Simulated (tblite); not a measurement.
**C6H9ClOSi2: geometry relaxation (part 1 of 4)**

C6H9ClOSi2, computed with GFN2-xTB geometry optimisation, gas phase (tblite 0.8.0).

It belongs to a series of runs on one base structure; here: SiH2 inserted into a O-C bond.

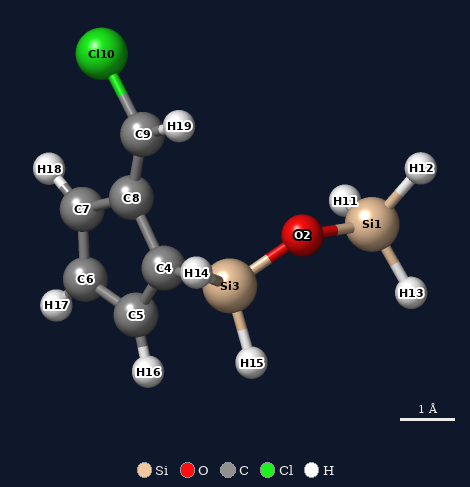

*The structure as given in the input (ball-and-stick view, seen at a tilt; atoms are numbered from 1 in the order of the input).*

Summary:

| quantity | value |
| --- | --- |
| outcome | converged |
| total energy | −804.5650 eV |
| hardware | 1 CPU thread, shared host |
| wall time | 1.5 s |
| peak memory | 0.18 GiB |

Input:
```
{"job": {"kind": "relax", "xc": "GFN2-xTB", "basis": "xTB"}, "charge": 0, "multiplicity": 1}
Si     2.887200     1.125400     0.751900
O      2.163300    -0.356200     0.635300
Si     1.264200    -1.223100    -0.432400
C     -0.392500    -0.505500    -0.706600
C     -0.936500    -0.128000    -1.861600
C     -2.273800     0.391500    -1.652200
C     -2.558600     0.334300    -0.346200
C     -1.394800    -0.234500     0.336600
C     -1.299900    -0.462400     1.651400
Cl    -2.532900    -0.111800     2.808300
H      1.834500     2.179800     0.697400
H      3.610300     1.225900     2.037800
H      3.820300     1.310500    -0.363900
H      1.126500    -2.604500     0.076300
H      1.986500    -1.286300    -1.721000
H     -0.482000    -0.175300    -2.835900
H     -2.912300     0.769000    -2.427100
H     -3.480300     0.640100     0.124700
H     -0.439200    -0.879800     2.146400
```

The first line tells a small driver script what to run in tblite; the rest is the geometry in Å.

Run as:
```bash
OMP_NUM_THREADS=1 python <driver script> task.json out
```

The program's output:
```
step      E/eV     max force
  0    -804.34547    1.385
  1    -804.40360    0.643
  2    -804.42843    0.348
  3    -804.44026    0.343
  4    -804.45611    0.308
  5    -804.46874    0.320
  6    -804.48145    0.266
  7    -804.49250    0.236
  8    -804.50095    0.197
  9    -804.50558    0.160
 10    -804.50816    0.129
 11    -804.51107    0.126
 12    -804.51468    0.189
 13    -804.51745    0.113
 14    -804.51886    0.074
 15    -804.51973    0.065
 16    -804.52064    0.095
 17    -804.52162    0.108
 18    -804.52252    0.080
 19    -804.52337    0.074
 20    -804.52436    0.095
 21    -804.52562    0.091
 22    -804.52702    0.098
 23    -804.52824    0.078
 24    -804.52921    0.082
 25    -804.53019    0.082
 26    -804.53131    0.084
 27    -804.53241    0.071
 28    -804.53325    0.058
 29    -804.53383    0.044
 30    -804.53436    0.050
 31    -804.53497    0.059
 32    -804.53555    0.049
 33    -804.53601    0.047
 34    -804.53635    0.047
 35    -804.53664    0.041
 36    -804.53692    0.042
 37    -804.53718    0.039
 38    -804.53743    0.040
 39    -804.53770    0.040
 40    -804.53796    0.043
 41    -804.53816    0.038
 42    -804.53834    0.039
 43    -804.53853    0.034
 44    -804.53877    0.046
 45    -804.53902    0.053
 46    -804.53922    0.040
 47    -804.53936    0.024
 48    -804.53946    0.024
 49    -804.53955    0.025
 50    -804.53964    0.023
 51    -804.53973    0.021
 52    -804.53983    0.030
 53    -804.53997    0.037
 54    -804.54018    0.049
 55    -804.54047    0.052
 56    -804.54084    0.043
 57    -804.54123    0.050
 58    -804.54155    0.051
 59    -804.54179    0.038
 60    -804.54203    0.038
 61    -804.54231    0.044
 62    -804.54262    0.044
 63    -804.54293    0.047
 64    -804.54326    0.044
 65    -804.54364    0.049
 66    -804.54409    0.052
 67    -804.54450    0.045
 68    -804.54480    0.045
 69    -804.54500    0.053
 70    -804.54528    0.037
 71    -804.54593    0.047
 72    -804.54643    0.057
 73    -804.54700    0.052
 74    -804.54742    0.048
 75    -804.54794    0.047
 76    -804.54850    0.060
 77    -804.54905    0.063
 78    -804.54955    0.059
 79    -804.55007    0.060
 80    -804.55081    0.059
 81    -804.55204    0.084
 82    -804.55371    0.091
 83    -804.55529    0.090
 84    -804.55491    0.209
 85    -804.55740    0.087
 86    -804.55810    0.063
 87    -804.55935    0.044
 88    -804.56023    0.072
 89    -804.56077    0.068
 90    -804.56126    0.048
 91    -804.56174    0.031
 92    -804.56199    0.033
 93    -804.56215    0.031
 94    -804.56227    0.025
 95    -804.56239    0.020
 96    -804.56247    0.021
 97    -804.56257    0.029
 98    -804.56267    0.023
 99    -804.56278    0.032
100    -804.56291    0.027
101    -804.56309    0.037
102    -804.56329    0.036
103    -804.56348    0.030
104    -804.56364    0.025
105    -804.56381    0.027
106    -804.56401    0.031
107    -804.56419    0.025
108    -804.56432    0.021
109    -804.56439    0.020
110    -804.56444    0.015
111    -804.56450    0.015
112    -804.56457    0.019
113    -804.56464    0.018
114    -804.56468    0.014
115    -804.56471    0.011
116    -804.56474    0.013
117    -804.56477    0.013
118    -804.56482    0.012
119    -804.56485    0.012
120    -804.56487    0.010
121    -804.56490    0.011
122    -804.56492    0.011
123    -804.56494    0.012
124    -804.56496    0.009
```

Trajectory as extended XYZ (Å, eV, eV/Å), 43 of the 125 frames kept, from step=0 to step=124:
```
19
Properties=species:S:1:pos:R:3:forces:R:3 step=0 energy=-804.34547
Si    2.8872    1.1254    0.7519   -0.3200   0.0750   0.1300
O     2.1633   -0.3562    0.6353    0.1090   0.4710  -0.1680
Si    1.2642   -1.2231   -0.4324    1.1820  -0.7210  -0.0020
C    -0.3925   -0.5055   -0.7066   -0.2810   0.1320   1.0780
C    -0.9365   -0.1280   -1.8616   -0.5650   0.4220  -1.1530
C    -2.2738    0.3915   -1.6522    0.0200   0.0580  -0.3180
C    -2.5586    0.3343   -0.3462   -0.1300  -0.0140   0.3440
C    -1.3948   -0.2345    0.3366   -0.5980   0.1660   0.2090
C    -1.2999   -0.4624    1.6514   -0.0570   0.0250   0.3390
Cl   -2.5329   -0.1118    2.8083    0.1440  -0.0100  -0.4020
H     1.8345    2.1798    0.6974    0.2450  -0.3850   0.0010
H     3.6103    1.2259    2.0378   -0.2590  -0.3100  -0.2530
H     3.8203    1.3105   -0.3639   -0.0850  -0.1120   0.0390
H     1.1265   -2.6045    0.0763    0.1590   0.3010   0.1860
H     1.9865   -1.2863   -1.7210   -0.0690   0.1070   0.2050
H    -0.4820   -0.1753   -2.8359    0.0630  -0.0550   0.0390
H    -2.9123    0.7690   -2.4271   -0.0260   0.0000  -0.1180
H    -3.4803    0.6401    0.1247    0.2420  -0.0850   0.0500
H    -0.4392   -0.8798    2.1464    0.2250  -0.0670  -0.2050
19
Properties=species:S:1:pos:R:3:forces:R:3 step=3 energy=-804.44026
Si    2.8770    1.1312    0.7548    0.0710   0.0420  -0.0800
O     2.1680   -0.3368    0.6255   -0.0130   0.0220  -0.1380
Si    1.2993   -1.2433   -0.4322   -0.1930   0.1730   0.0180
C    -0.4008   -0.4970   -0.6876    0.1060  -0.0080   0.0570
C    -0.9468   -0.1200   -1.8715    0.0910  -0.0100   0.1050
C    -2.2795    0.3959   -1.6578   -0.0040   0.0170  -0.0160
C    -2.5646    0.3353   -0.3449   -0.0890   0.0230  -0.0130
C    -1.4181   -0.2286    0.3490    0.0800  -0.0030  -0.1170
C    -1.3015   -0.4608    1.6636    0.0690  -0.0030  -0.0290
Cl   -2.5292   -0.1113    2.7916   -0.1000   0.0330   0.0070
H     1.8433    2.1624    0.6973   -0.0830  -0.0320  -0.0090
H     3.5964    1.2072    2.0264   -0.1220  -0.2590  -0.0090
H     3.8143    1.3041   -0.3602   -0.0590  -0.0650   0.0310
H     1.1376   -2.5948    0.0914    0.1880  -0.0080   0.2870
H     1.9878   -1.2807   -1.7160    0.1200   0.0560  -0.0680
H    -0.4763   -0.1783   -2.8398   -0.0160  -0.0220   0.1290
H    -2.9163    0.7702   -2.4347   -0.0700   0.0230  -0.0920
H    -3.4740    0.6379    0.1305   -0.0910   0.0320   0.1150
H    -0.4264   -0.8832    2.1338    0.1180  -0.0130  -0.1790
19
Properties=species:S:1:pos:R:3:forces:R:3 step=6 energy=-804.48145
Si    2.8768    1.1396    0.7448   -0.0600  -0.0680   0.0010
O     2.1702   -0.3179    0.5965   -0.0420  -0.1210   0.0070
Si    1.2986   -1.2382   -0.4326   -0.0330  -0.0930  -0.0770
C    -0.3971   -0.4884   -0.6734   -0.1500   0.0040  -0.0820
C    -0.9428   -0.1151   -1.8565   -0.1720   0.0830  -0.1050
C    -2.2877    0.4029   -1.6620    0.0710  -0.0390   0.0320
C    -2.5799    0.3392   -0.3488    0.0590  -0.0090   0.1030
C    -1.4259   -0.2233    0.3480    0.0660   0.0320   0.0020
C    -1.2944   -0.4582    1.6623   -0.0580   0.0380  -0.1800
Cl   -2.5386   -0.1072    2.7782    0.1040  -0.0550   0.0410
H     1.8330    2.1468    0.6955   -0.1670   0.1580  -0.0120
H     3.5664    1.1468    2.0205    0.0250  -0.1530   0.1840
H     3.8048    1.2894   -0.3580    0.1700   0.0500  -0.1980
H     1.1805   -2.5822    0.1518    0.1490   0.1880   0.1080
H     2.0061   -1.2670   -1.7191   -0.0460  -0.0010   0.0860
H    -0.4725   -0.1845   -2.8231    0.0080   0.0050   0.0770
H    -2.9261    0.7722   -2.4513    0.1290  -0.0730   0.1160
H    -3.4822    0.6407    0.1523    0.0340  -0.0140  -0.0720
H    -0.3987   -0.8865    2.0941   -0.0860   0.0700  -0.0320
19
Properties=species:S:1:pos:R:3:forces:R:3 step=9 energy=-804.50558
Si    2.8721    1.1392    0.7378   -0.0170   0.0110   0.0040
O     2.1670   -0.3184    0.5796   -0.0090   0.0160   0.0460
Si    1.2900   -1.2405   -0.4400    0.0270   0.0120   0.0170
C    -0.4049   -0.4856   -0.6765    0.0150  -0.0600  -0.0620
C    -0.9527   -0.1068   -1.8552    0.0260  -0.0490  -0.0500
C    -2.2905    0.4050   -1.6579   -0.0450   0.0160   0.0690
C    -2.5833    0.3420   -0.3439    0.0340   0.0390  -0.0560
C    -1.4259   -0.2154    0.3420   -0.0510   0.0110   0.0230
C    -1.2941   -0.4544    1.6507   -0.0200   0.0020   0.0640
Cl   -2.5320   -0.1112    2.7750    0.1160  -0.0560   0.0440
H     1.8113    2.1520    0.6931    0.0860  -0.0360  -0.0010
H     3.5479    1.0911    2.0337   -0.0650  -0.0660  -0.0500
H     3.8141    1.2861   -0.3741   -0.0260   0.0550   0.0520
H     1.2242   -2.5548    0.2028    0.0540   0.0720   0.0450
H     2.0125   -1.2594   -1.7137   -0.0700  -0.0470  -0.0040
H    -0.4691   -0.1871   -2.8081    0.0110   0.0350  -0.1560
H    -2.9200    0.7664   -2.4501   -0.0300   0.0120   0.0040
H    -3.4845    0.6412    0.1579    0.0090  -0.0030  -0.0560
H    -0.3920   -0.8802    2.0660   -0.0440   0.0340   0.0650
19
Properties=species:S:1:pos:R:3:forces:R:3 step=12 energy=-804.51468
Si    2.8687    1.1384    0.7358    0.0500  -0.0230  -0.0040
O     2.1637   -0.3175    0.5815   -0.0180   0.0320   0.0040
Si    1.2900   -1.2389   -0.4397   -0.0410   0.0620   0.0420
C    -0.4091   -0.4930   -0.6855   -0.0090   0.0010   0.0420
C    -0.9547   -0.1103   -1.8649    0.0220  -0.0220  -0.0210
C    -2.2922    0.4068   -1.6557    0.0880  -0.0120  -0.1670
C    -2.5803    0.3482   -0.3437   -0.0130  -0.0100   0.0000
C    -1.4282   -0.2130    0.3416    0.0820  -0.0540  -0.0990
C    -1.2957   -0.4524    1.6502    0.0870  -0.0180  -0.0330
Cl   -2.5144   -0.1207    2.7851   -0.0730   0.0200   0.1280
H     1.8149    2.1516    0.6920    0.0250   0.0230  -0.0020
H     3.5330    1.0624    2.0332   -0.0230  -0.0240  -0.0090
H     3.8148    1.2948   -0.3729   -0.0400   0.0410   0.0670
H     1.2475   -2.5348    0.2277    0.0150  -0.0480   0.0610
H     2.0035   -1.2648   -1.7131   -0.0180  -0.0420  -0.0700
H    -0.4690   -0.1821   -2.8237   -0.0930   0.0240   0.0290
H    -2.9219    0.7660   -2.4473   -0.0680   0.0400  -0.0220
H    -3.4846    0.6416    0.1506   -0.0500   0.0390   0.0120
H    -0.3958   -0.8731    2.0679    0.0790  -0.0300   0.0420
19
Properties=species:S:1:pos:R:3:forces:R:3 step=15 energy=-804.51973
Si    2.8695    1.1376    0.7352   -0.0120   0.0160   0.0350
O     2.1598   -0.3132    0.5816   -0.0220   0.0080  -0.0170
Si    1.2880   -1.2357   -0.4369    0.0100  -0.0580  -0.0130
C    -0.4110   -0.4970   -0.6896    0.0060   0.0150  -0.0150
C    -0.9548   -0.1137   -1.8706   -0.0250   0.0170   0.0190
C    -2.2898    0.4077   -1.6631   -0.0410   0.0030   0.0080
C    -2.5795    0.3508   -0.3486   -0.0060  -0.0370  -0.0220
C    -1.4268   -0.2153    0.3375   -0.0280  -0.0090   0.0220
C    -1.2904   -0.4522    1.6481    0.0130  -0.0050   0.0130
Cl   -2.5070   -0.1254    2.7989    0.0370   0.0050  -0.0330
H     1.8196    2.1529    0.6912    0.0050   0.0460   0.0050
H     3.5210    1.0397    2.0330    0.0290   0.0030   0.0580
H     3.8126    1.3040   -0.3672    0.0280   0.0360  -0.0070
H     1.2650   -2.5249    0.2506   -0.0110  -0.0140   0.0130
H     1.9955   -1.2718   -1.7179   -0.0410  -0.0340  -0.0020
H    -0.4762   -0.1776   -2.8317   -0.0300  -0.0120   0.0050
H    -2.9286    0.7695   -2.4484    0.0060   0.0160  -0.0110
H    -3.4868    0.6450    0.1465    0.0470   0.0140  -0.0360
H    -0.3898   -0.8714    2.0706    0.0340  -0.0080  -0.0210
19
Properties=species:S:1:pos:R:3:forces:R:3 step=18 energy=-804.52252
Si    2.8696    1.1393    0.7411   -0.0020   0.0210   0.0130
O     2.1537   -0.3090    0.5789    0.0020   0.0300  -0.0410
Si    1.2868   -1.2418   -0.4364   -0.0210   0.0110   0.0030
C    -0.4114   -0.4972   -0.6926   -0.0080  -0.0260  -0.0100
C    -0.9585   -0.1133   -1.8722    0.0120  -0.0130  -0.0060
C    -2.2928    0.4077   -1.6679   -0.0210  -0.0050   0.0540
C    -2.5797    0.3453   -0.3538   -0.0090   0.0000   0.0530
C    -1.4277   -0.2198    0.3363    0.0040   0.0000   0.0060
C    -1.2837   -0.4536    1.6476   -0.0120  -0.0030  -0.0130
Cl   -2.4982   -0.1262    2.8029    0.0590  -0.0030  -0.0540
H     1.8239    2.1628    0.6920    0.0350   0.0040   0.0240
H     3.5204    1.0310    2.0424   -0.0060   0.0110  -0.0070
H     3.8151    1.3160   -0.3628   -0.0090   0.0090   0.0500
H     1.2701   -2.5246    0.2634   -0.0190  -0.0110   0.0000
H     1.9838   -1.2830   -1.7224   -0.0180  -0.0370   0.0030
H    -0.4868   -0.1771   -2.8348    0.0320  -0.0200  -0.0430
H    -2.9321    0.7749   -2.4511    0.0270  -0.0020   0.0060
H    -3.4822    0.6502    0.1389   -0.0280   0.0090   0.0190
H    -0.3803   -0.8721    2.0695   -0.0180   0.0250  -0.0580
19
Properties=species:S:1:pos:R:3:forces:R:3 step=21 energy=-804.52562
Si    2.8693    1.1445    0.7504    0.0140  -0.0100  -0.0070
O     2.1468   -0.2981    0.5672    0.0090   0.0210  -0.0400
Si    1.2821   -1.2479   -0.4351   -0.0120   0.0240   0.0110
C    -0.4144   -0.5021   -0.6980   -0.0250  -0.0300  -0.0080
C    -0.9623   -0.1149   -1.8762   -0.0120  -0.0300  -0.0380
C    -2.2978    0.4065   -1.6659    0.0750  -0.0120  -0.0340
C    -2.5820    0.3398   -0.3518   -0.0130   0.0540  -0.0170
C    -1.4283   -0.2247    0.3336    0.0110   0.0010  -0.0690
C    -1.2766   -0.4560    1.6434    0.0290  -0.0040  -0.0590
Cl   -2.4790   -0.1274    2.8002   -0.0550   0.0230   0.0620
H     1.8343    2.1759    0.6978   -0.0010   0.0190   0.0440
H     3.5176    1.0204    2.0526   -0.0220   0.0130  -0.0220
H     3.8173    1.3318   -0.3488    0.0110  -0.0040   0.0420
H     1.2742   -2.5243    0.2804   -0.0270   0.0220  -0.0180
H     1.9666   -1.3035   -1.7269    0.0060  -0.0370   0.0070
H    -0.4945   -0.1801   -2.8436   -0.0020  -0.0080   0.0450
H    -2.9310    0.7804   -2.4519    0.0140  -0.0150   0.0470
H    -3.4822    0.6579    0.1347   -0.0490  -0.0140   0.0750
H    -0.3698   -0.8692    2.0573    0.0480  -0.0110  -0.0220
19
Properties=species:S:1:pos:R:3:forces:R:3 step=24 energy=-804.52921
Si    2.8695    1.1513    0.7605   -0.0150   0.0140  -0.0160
O     2.1401   -0.2817    0.5457    0.0030  -0.0100  -0.0090
Si    1.2751   -1.2526   -0.4337    0.0140  -0.0090  -0.0330
C    -0.4205   -0.5124   -0.7063   -0.0120  -0.0180  -0.0010
C    -0.9676   -0.1217   -1.8829   -0.0150  -0.0300   0.0120
C    -2.2980    0.4051   -1.6652   -0.0220   0.0300  -0.0290
C    -2.5869    0.3410   -0.3512    0.0280   0.0300  -0.0380
C    -1.4303   -0.2295    0.3246   -0.0310   0.0060   0.0300
C    -1.2659   -0.4588    1.6324   -0.0080   0.0150   0.0350
Cl   -2.4607   -0.1257    2.8005    0.0090   0.0020   0.0230
H     1.8465    2.1937    0.7124   -0.0270   0.0210   0.0540
H     3.5111    1.0098    2.0622   -0.0150   0.0010   0.0160
H     3.8229    1.3492   -0.3265    0.0680  -0.0010  -0.0200
H     1.2743   -2.5208    0.2979   -0.0300   0.0380  -0.0140
H     1.9479   -1.3333   -1.7303    0.0240  -0.0280   0.0110
H    -0.5015   -0.1863   -2.8496    0.0040  -0.0100   0.0010
H    -2.9278    0.7850   -2.4480   -0.0440   0.0130  -0.0250
H    -3.4867    0.6637    0.1404    0.0630  -0.0520   0.0040
H    -0.3514   -0.8668    2.0361    0.0070  -0.0130  -0.0040
```

Hardware: one thread of Arm Neoverse V1. The machine was shared with other jobs.
